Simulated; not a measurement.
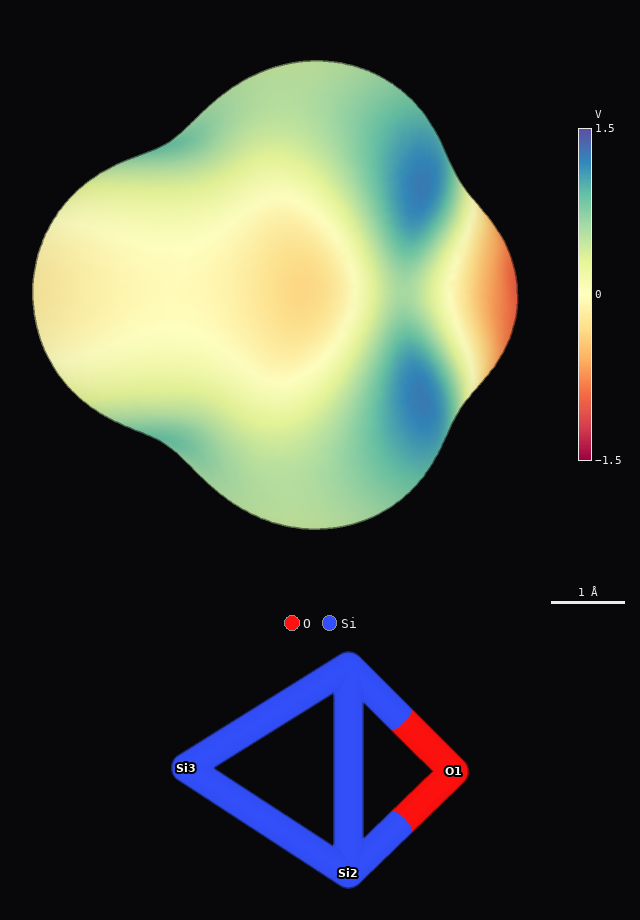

Figure 1: OSi$_{3}$. The molecular electrostatic potential painted on the density surface at 0.002 e/bohr³, seen at a tilt; red is negative and blue positive. The bare structure is drawn below in the same view.

Geometry: PBE0-D3(BJ)/def2-SVP.

Computed with isolated molecule in a Gaussian basis; Kohn-Sham density functional theory, functional PBE0.

```xyz
4

O     1.4938   -1.6320    0.0501
Si    1.3645   -2.9851   -1.0137
Si   -0.5565   -2.7561   -2.2465
Si    0.0085   -1.1642   -0.6945
```

> Describe the electrostatic potential map.

The most negative region (about −1.1 V) lies over O1, the most positive (about +1.2 V) over Si2 and Si4. O1 is a likely acceptor of a hydrogen bond.

> How polar is the molecule by this calculation?

Its dipole moment is 0.13 D.

Time and hardware: the run behind this (4 atoms in its input) took 20 s of wall time on one thread of AMD EPYC (Zen 3). The host was shared, so the time is rough. The program was a development build.
